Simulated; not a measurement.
## Geometry relaxation, with input and output: CH₂OS

The run: geometry relaxation of CH₂OS. Method and program: RKS r2SCAN-D4/def2-SVPD.

The input holds or restrains some coordinates. It belongs to a series of runs on one base structure; here: pulled along the bonds that form and break, towards end A. Figures and captions count atoms from 1; the log counts them from 0 in places.

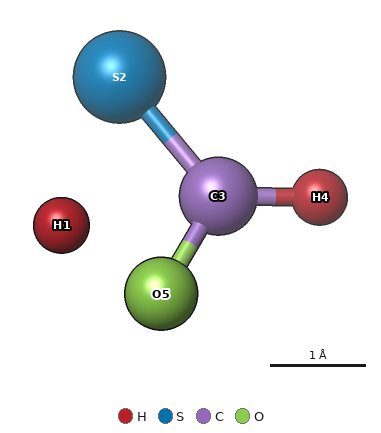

Figure 1. The structure as given in the input (ball-and-stick view, seen at a tilt; atoms are numbered from 1 in the order of the input). Bond lengths as drawn: C–H 1.08 Å, C–O 1.28 Å and C–S 1.65 Å.

The input
```yaml
crystal:
  periodic: [false, false, false]
  atoms:
    - { symbol: H, position_ang: [-0.808, -0.9899, 0.0438] }
    - { symbol: S, position_ang: [0.7999, -0.9332, -0.7594] }
    - { symbol: C, position_ang: [0.2233, 0.3937, 0.0323] }
    - { symbol: H, position_ang: [0.711, 1.3522, 0.1416] }
    - { symbol: O, position_ang: [-0.9263, 0.1773, 0.5416] }
basis:
  gaussian: { orbitals: def2-SVPD }
hamiltonian:
  xc: r2scan
  dispersion: d4
relax:
  f_tol: 0.15
  max_steps: 25
  restrain:
    - { distance: [4, 0], at: 2.27, k: 30.0 }
    - { distance: [1, 0], at: 1.36, k: 30.0 }
output:
  orbitals: {}
```

Command:
```bash
dft run input.yaml --threads 2 --pin off --max-ram 3072MiB --backend cpu --events-out ev --progress --plain --runs-dir out
```

Log
```
The last accepted step is kept in [file] (removed where the run ends without a failure and the disk answers)
Engine: dft, x86_64-unknown-linux-gnu
Functional definition: r2SCAN
  parameter k0 = 0.174
  parameter k1 = 0.065
  parameter a1 = 4.9479
  exchange = r2scan_x(k0 = k0, k1 = k1, a1 = a1)
  correlation = r2scan_c
752 factors; their error is unknown
mean field evaluation 1: about -13938.0005 eV, gradient 4.8e1 eV
mean field evaluation 2: about -13904.3895 eV, gradient 1.3e2 eV
mean field evaluation 4: about -13942.4708 eV, gradient 1.1e1 eV
mean field evaluation 8: about -13942.7341 eV, gradient 1.9e-1 eV
mean field evaluation 16: about -13942.7001 eV, gradient 4.8e-5 eV
mean field -13942.70005312 eV, -512.3847762507 hartree, gradient 8.3e-6 eV, S^2 0.000000; 0 other end points of the search recorded, 0 dependent functions left out
the calculation of the forces begins
reference -13942.70006941 eV, -512.3847768493 hartree; 16, 16 occupied and 70, 70 virtual orbitals, 752 factors
relax step   1: F+E_penalty+E_count = -13942.71626881 eV  Δ(F+E_penalty+E_count) = +0.000e0 eV  max|allowed force component| = 1.454e0 eV/Å  E_restraint = 17.74847404 eV  max|allowed force component, restraints' pulls added| = 2.656e1 eV/Å  Δτ_max = 0.0000 Å  (29 SCF iters, accepted)
  distance O 4 - H 0 = 1.2744 Å
  distance S 1 - H 0 = 1.7982 Å
these checks for a lower state are left out or cut short: starts, cluster_reference, orbital_swaps, neighbouring_geometries, increment
752 factors; their error is unknown
mean field -13942.64873008 eV, -512.3828901637 hartree, gradient 1.8e-5 eV, S^2 0.000000; 0 other end points of the search recorded, 0 dependent functions left out
the calculation of the forces begins
reference -13942.64874674 eV, -512.3828907761 hartree; 16, 16 occupied and 70, 70 virtual orbitals, 752 factors
relax step   2: F+E_penalty+E_count = -13942.66513789 eV  Δ(F+E_penalty+E_count) = +5.113e-2 eV  max|allowed force component| = 3.166e0 eV/Å  E_restraint = 7.53480037 eV  max|allowed force component, restraints' pulls added| = 1.837e1 eV/Å  Δτ_max = 0.1969 Å  (37 SCF iters, accepted)
  distance O 4 - H 0 = 1.6043 Å
  distance S 1 - H 0 = 1.6032 Å
these checks for a lower state are left out or cut short: starts, cluster_reference, orbital_swaps, neighbouring_geometries, increment
752 factors; their error is unknown
mean field evaluation 32: about -13943.2073 eV, gradient 6.9e-4 eV
mean field -13943.20726948 eV, -512.4034161080 hartree, gradient 1.8e-5 eV, S^2 0.000000; 0 other end points of the search recorded, 0 dependent functions left out
the calculation of the forces begins
reference -13943.20728646 eV, -512.4034167321 hartree; 16, 16 occupied and 70, 70 virtual orbitals, 752 factors
relax step   3: F+E_penalty+E_count = -13943.22365624 eV  Δ(F+E_penalty+E_count) = -5.585e-1 eV  max|allowed force component| = 3.840e0 eV/Å  E_restraint = 1.68258958 eV  max|allowed force component, restraints' pulls added| = 9.266e0 eV/Å  Δτ_max = 0.1956 Å  (37 SCF iters, accepted)
  distance O 4 - H 0 = 1.9419 Å
  distance S 1 - H 0 = 1.4271 Å
these checks for a lower state are left out or cut short: starts, cluster_reference, orbital_swaps, neighbouring_geometries, increment
752 factors; their error is unknown
mean field -13943.68361314 eV, -512.4209214147 hartree, gradient 1.6e-5 eV, S^2 0.000000; 0 other end points of the search recorded, 0 dependent functions left out
the calculation of the forces begins
reference -13943.68363000 eV, -512.4209220342 hartree; 16, 16 occupied and 70, 70 virtual orbitals, 752 factors
relax step   4: F+E_penalty+E_count = -13943.70005250 eV  Δ(F+E_penalty+E_count) = -4.764e-1 eV  max|allowed force component| = 1.512e0 eV/Å  E_restraint = 0.08851425 eV  max|allowed force component, restraints' pulls added| = 3.146e0 eV/Å  Δτ_max = 0.2000 Å  (36 SCF iters, accepted)
  distance O 4 - H 0 = 2.1945 Å
  distance S 1 - H 0 = 1.3740 Å
these checks for a lower state are left out or cut short: starts, cluster_reference, orbital_swaps, neighbouring_geometries, increment
752 factors; their error is unknown
mean field -13943.83600337 eV, -512.4265216525 hartree, gradient 1.6e-5 eV, S^2 0.000000; 0 other end points of the search recorded, 0 dependent functions left out
the calculation of the forces begins
reference -13943.83602031 eV, -512.4265222748 hartree; 16, 16 occupied and 70, 70 virtual orbitals, 752 factors
relax step   5: F+E_penalty+E_count = -13943.85241559 eV  Δ(F+E_penalty+E_count) = -1.524e-1 eV  max|allowed force component| = 1.083e0 eV/Å  E_restraint = 0.00313744 eV  max|allowed force component, restraints' pulls added| = 1.083e0 eV/Å  Δτ_max = 0.0469 Å  (31 SCF iters, accepted)
  distance O 4 - H 0 = 2.2837 Å
  distance S 1 - H 0 = 1.3555 Å
these checks for a lower state are left out or cut short: starts, cluster_reference, orbital_swaps, neighbouring_geometries, increment
752 factors; their error is unknown
mean field -13943.85713319 eV, -512.4272981588 hartree, gradient 1.6e-5 eV, S^2 0.000000; 0 other end points of the search recorded, 0 dependent functions left out
the calculation of the forces begins
reference -13943.85715019 eV, -512.4272987836 hartree; 16, 16 occupied and 70, 70 virtual orbitals, 752 factors
relax step   6: F+E_penalty+E_count = -13943.87353534 eV  Δ(F+E_penalty+E_count) = -2.112e-2 eV  max|allowed force component| = 5.414e-1 eV/Å  E_restraint = 0.00686943 eV  max|allowed force component, restraints' pulls added| = 2.702e-1 eV/Å  Δτ_max = 0.0165 Å  (32 SCF iters, accepted)
  distance O 4 - H 0 = 2.2909 Å
  distance S 1 - H 0 = 1.3555 Å
these checks for a lower state are left out or cut short: starts, cluster_reference, orbital_swaps, neighbouring_geometries, increment
752 factors; their error is unknown
mean field -13943.85747427 eV, -512.4273106932 hartree, gradient 1.6e-5 eV, S^2 0.000000; 0 other end points of the search recorded, 0 dependent functions left out
the calculation of the forces begins
reference -13943.85749127 eV, -512.4273113179 hartree; 16, 16 occupied and 70, 70 virtual orbitals, 752 factors
relax step   7: F+E_penalty+E_count = -13943.87387423 eV  Δ(F+E_penalty+E_count) = -3.389e-4 eV  max|allowed force component| = 5.091e-1 eV/Å  E_restraint = 0.00528293 eV  max|allowed force component, restraints' pulls added| = 2.687e-2 eV/Å  Δτ_max = 0.0083 Å  (31 SCF iters, accepted)
  distance O 4 - H 0 = 2.2884 Å
  distance S 1 - H 0 = 1.3565 Å
752 factors; their error is unknown
mean field evaluation 64: about -13943.8886 eV, gradient 1.7e-1 eV
```

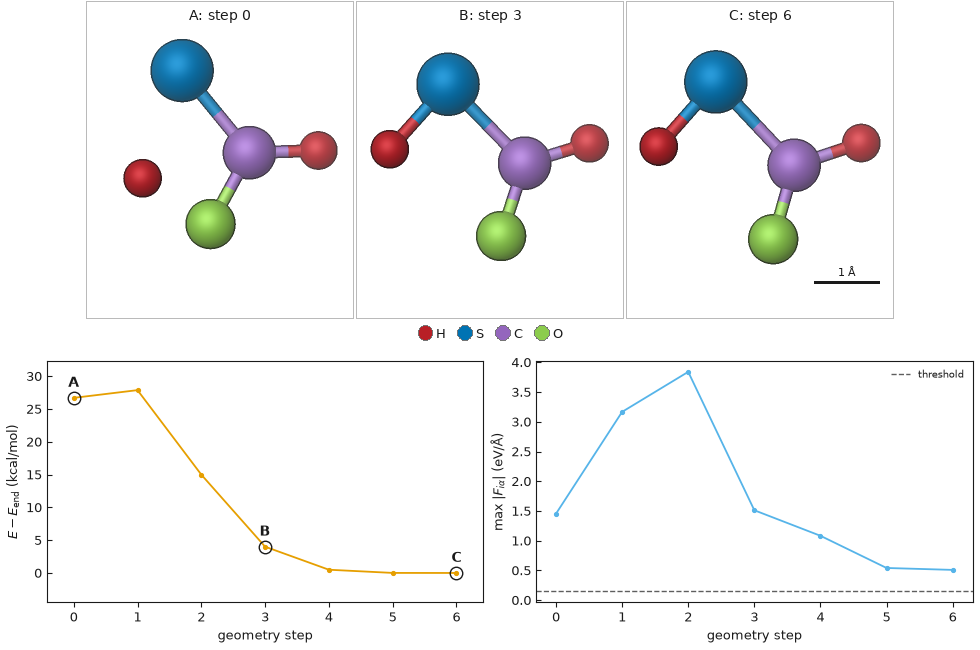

Figure 2. Frames of the restrained relaxation (ball-and-stick view, seen on its broad side) above the curves, on which the letters mark them (the first geometry is step 0 here and step 1 in the log).

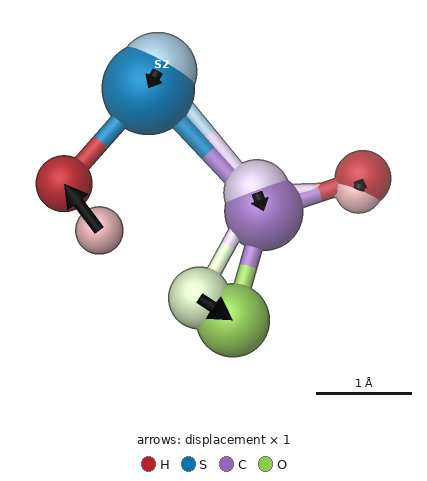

Figure 3. Start (faint) and end (solid) with the displacements as black arrows, at true length (ball-and-stick view, seen on its broad side). The two geometries are laid on each other by the best rigid fit. After 6 geometry steps the energy has fallen by 26.7 kcal/mol. Largest force component: 1.5 eV/Å at the start, 0.51 eV/Å at the end. The largest move after the best rigid fit is that of H1, 0.62 Å. By element the largest moves are H 0.62 Å, O 0.42 Å, C 0.21 Å, S 0.20 Å. Distances before and after: H1–S2 1.798 → 1.357 Å, S2–C3 1.649 → 1.777 Å, C3–O5 1.276 → 1.202 Å, C3–H4 1.081 → 1.112 Å. New bonds form: H1–S2 (1.80 → 1.36 Å). Among the angles that change: S2–C3–H4 127.2° → 114.7°, S2–C3–O5 111.7° → 120.5°, H4–C3–O5 121.1° → 124.8°. (Atoms are counted from 1 in the order of the input.)

```
mean field -13943.85747427 eV, -512.4273106932 hartree, gradient 1.7e-5 eV, S^2 0.000000; 1 other end points of the search recorded, 0 dependent functions left out
the calculation of the forces begins
reference -13943.85749127 eV, -512.4273113179 hartree; 16, 16 occupied and 70, 70 virtual orbitals, 752 factors
Total energy: -13943.87389123 eV, -512.4279140055 hartree
Atom 0 at    -0.567611    -1.473626    -0.260903 Å, force     0.175251    -0.470462    -0.266685 eV/Å
Atom 1 at     0.618497    -0.966272    -0.680264 Å, force    -0.078768    -0.012278     0.035938 eV/Å
Atom 2 at     0.095683     0.517992     0.144969 Å, force     0.003057    -0.022763    -0.009225 eV/Å
Atom 3 at     0.819640     1.360578     0.089244 Å, force    -0.001532    -0.003619    -0.001088 eV/Å
Atom 4 at    -0.966309     0.561428     0.706853 Å, force    -0.098009     0.509122     0.241060 eV/Å
Dipole moment:     0.265916    -0.045439    -0.153598 e Å
```

Trajectory as extended XYZ (Å, eV, eV/Å), 7 frames, from step=1 to step=7
```
5
Properties=species:S:1:pos:R:3:forces:R:3 step=1 energy=-13942.71627
H    -0.8080   -0.9899    0.0438   -0.2552   1.4541   0.6769
S     0.7999   -0.9332   -0.7594    1.0122  -0.6082  -0.7499
C     0.2233    0.3937    0.0323   -0.2609  -0.6164  -0.0883
H     0.7110    1.3522    0.1416    0.1923   0.5678   0.1112
O    -0.9263    0.1773    0.5416   -0.6884  -0.7974   0.0501
5
Properties=species:S:1:pos:R:3:forces:R:3 step=2 energy=-13942.66514
H    -0.7179   -1.1337   -0.0562    1.2422  -0.1214  -0.6815
S     0.7262   -0.9502   -0.7280   -0.4282  -1.5906  -0.3778
C     0.2112    0.4119    0.0455   -3.1665   0.8242   1.9395
H     0.7224    1.3592    0.1383    0.6854   0.5274  -0.1562
O    -0.9420    0.3129    0.6004    1.6672   0.3605  -0.7240
5
Properties=species:S:1:pos:R:3:forces:R:3 step=3 energy=-13943.22366
H    -0.6191   -1.2687   -0.1574    0.9741  -0.9117  -0.8402
S     0.6655   -0.9797   -0.7080   -0.7119  -1.2497  -0.1041
C     0.1754    0.4268    0.0695   -3.8396   2.1230   2.7696
H     0.7323    1.3619    0.1342    0.9019   0.1263  -0.4170
O    -0.9542    0.4598    0.6616    2.6755  -0.0880  -1.4083
5
Properties=species:S:1:pos:R:3:forces:R:3 step=4 energy=-13943.70005
H    -0.5927   -1.4460   -0.2461    0.5554  -0.2616  -0.3591
S     0.6115   -0.9237   -0.6520    0.4476  -1.5120  -0.8287
C     0.1237    0.5159    0.1295   -0.8335  -0.6336   0.2348
H     0.7971    1.3412    0.0879    1.0305   1.2842  -0.0590
O    -0.9397    0.5127    0.6806   -1.2000   1.1231   1.0119
5
Properties=species:S:1:pos:R:3:forces:R:3 step=5 energy=-13943.85242
H    -0.5736   -1.4853   -0.2629    0.1468  -0.3314  -0.1989
S     0.6051   -0.9523   -0.6676    0.3535  -0.3493  -0.3120
C     0.1115    0.5250    0.1400   -1.0826  -0.4088   0.3967
H     0.8188    1.3641    0.0903    0.2736   0.3002  -0.0253
O    -0.9620    0.5486    0.7002    0.3088   0.7894   0.1395
5
Properties=species:S:1:pos:R:3:forces:R:3 step=6 energy=-13943.87354
H    -0.5671   -1.4771   -0.2607    0.1502  -0.4507  -0.2431
S     0.6155   -0.9615   -0.6767    0.0195  -0.1182  -0.0914
C     0.0962    0.5197    0.1369   -0.2702  -0.0559   0.2654
H     0.8201    1.3582    0.0927    0.0604   0.0833  -0.0537
O    -0.9648    0.5607    0.7077    0.0401   0.5414   0.1228
5
Properties=species:S:1:pos:R:3:forces:R:3 step=7 energy=-13943.87387
H    -0.5676   -1.4736   -0.2609    0.1753  -0.4705  -0.2667
S     0.6185   -0.9663   -0.6803   -0.0788  -0.0123   0.0359
C     0.0957    0.5180    0.1450    0.0031  -0.0228  -0.0092
H     0.8196    1.3606    0.0892   -0.0015  -0.0036  -0.0011
O    -0.9663    0.5614    0.7069   -0.0980   0.5091   0.2411
```

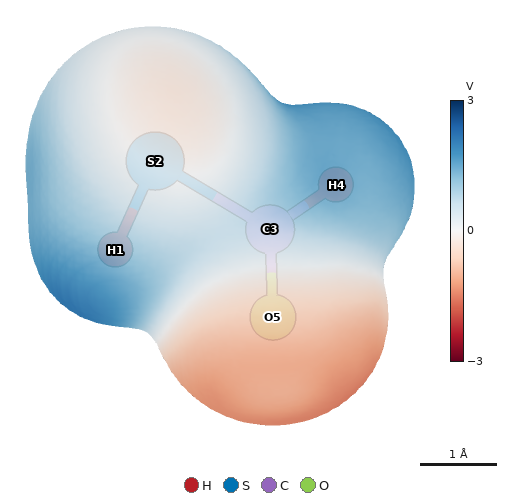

Figure 4. The electrostatic potential painted on the density surface at 0.004 e/bohr³, seen at a tilt; red is negative and blue positive.

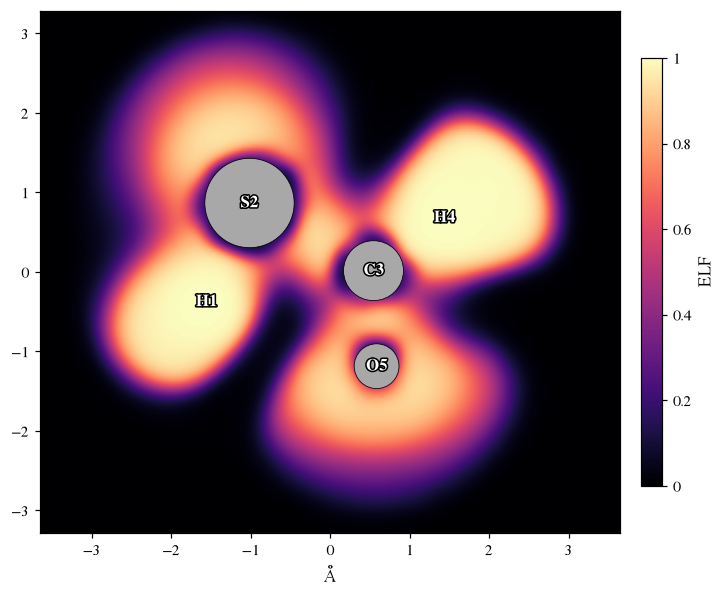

Figure 5. ELF on the molecular plane. Grey discs, where drawn, cover atomic cores. The section cuts through H, S, C and O sites. C–O (1.20 Å): the ELF peaks at about 0.85 between the atoms; a multiple bond by its length, whose ELF region spreads away from the axis. C–S (1.78 Å): the ELF peaks at about 0.90 between the atoms, which marks localised, shared-pair bonding. S–H (1.36 Å): the ELF climbs to about 1 towards the hydrogen.

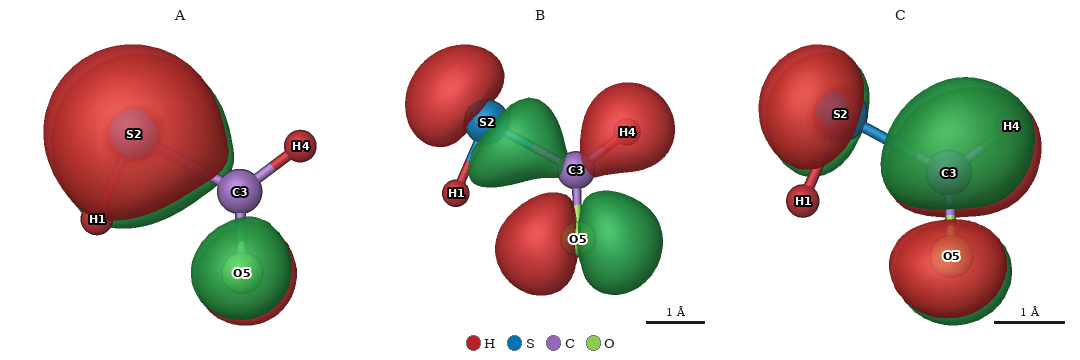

Figure 6. Three frontier orbitals at ±0.1 Å⁻³ᐟ² (green and red are the two phases). A is the HOMO−1 (−7.28 eV). Its weight (Hirshfeld) is mainly on S2 (75 %) and O5 (15 %); it changes sign across the molecular plane (π type). B is the HOMO (−6.93 eV). C is the LUMO (−2.14 eV). By Hirshfeld shares it lies mainly on C3 (45 %), O5 (30 %) and S2 (20 %); it changes sign across the molecular plane (π type); π-antibonding (a node) across S2–C3 and C3–O5. The HOMO–LUMO gap is 4.79 eV between the orbital energies.

Results in brief

```csv
quantity,value
outcome,converged under the restraints of the input
total energy,−13943.8739 eV
mean-field energy,−13943.8575 eV
"largest force (length of the vector) at the end, held atoms and coordinates included",0.572 eV/Å
hardware,"2 threads of Intel Xeon (Granite Rapids), 16 GiB of memory available, shared host"
wall time,6.4 s (CPU time 12 s)
peak memory,0.16 GiB
```
